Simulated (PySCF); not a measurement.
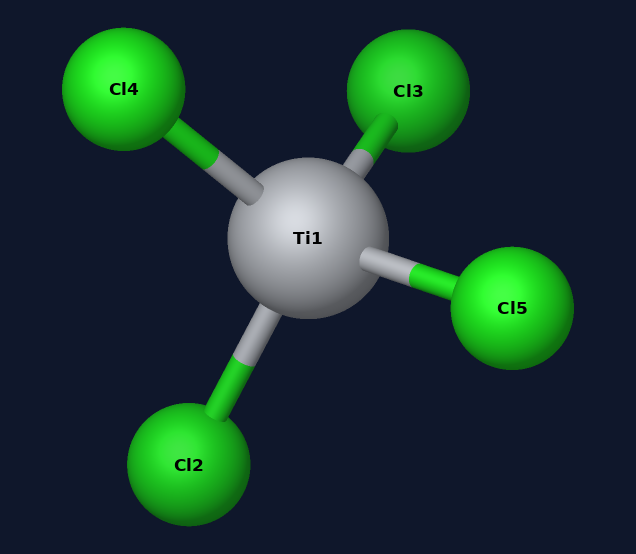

Charge 0, singlet. Computed geometry: PBE0/def2-SVP optimisation.

Give the bond lengths.

```json
{"bond": "Ti1–Cl2", "length (Å)": "2.155"}
{"bond": "Ti1–Cl3", "length (Å)": "2.155"}
{"bond": "Ti1–Cl4", "length (Å)": "2.155"}
{"bond": "Ti1–Cl5", "length (Å)": "2.155"}
```

The search tried a few shapes and spins; others may lie lower.

Timing: the run behind this (5 atoms in its input) took 17 s on 4 threads (processor not recorded).
